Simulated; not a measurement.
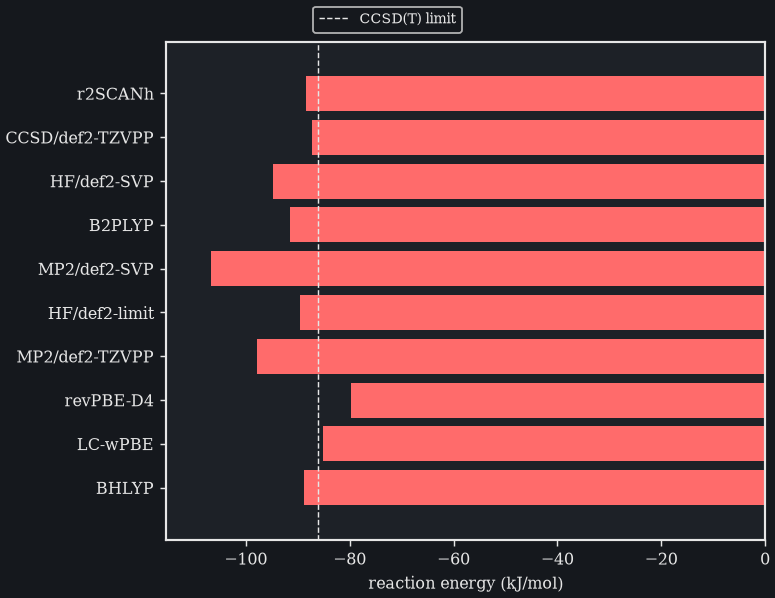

Electronic reaction energy of GaAlNH₅ ([NH2][GaH][AlH2]) + CH₅NS (NCS) → CH₆AlNS ([AlH2][NH]CS) + GaNH₄ ([NH2][GaH2]) (SMILES in brackets) at several levels (functionals in def2-TZVPP unless a basis is named), isolated molecules at PBE0-D4 triple-zeta geometries, minima by their frequencies, no zero-point or thermal terms. The line is frozen-core CCSD(T) at the basis limit (MP2 extrapolated from triple and quadruple zeta, plus CCSD(T) less MP2 in a smaller set). B2PLYP holds a correlation term that converges slowly with the basis, so part of the distance to the limit is basis error. No dispersion term is added to r2SCANh, B2PLYP, LC-wPBE and BHLYP. The distance of CCSD/def2-TZVPP, HF/def2-SVP, MP2/def2-SVP and MP2/def2-TZVPP to the limit includes basis error.

> Which level comes closest to the line (CCSD(T) limit), and which misses most?

Closest LC-wPBE (−85.2 kJ/mol), against −86.1 kJ/mol; farthest MP2/def2-SVP (−106.8 kJ/mol).

> What range do the values span, the line included?

From −106.8 kJ/mol (MP2/def2-SVP) to −79.7 kJ/mol (revPBE-D4).

Known limits of this run: no scalar relativity up to krypton; outer-core shells are correlated without core-valence functions, which makes the correlated values less sure; one conformer of each flexible molecule.
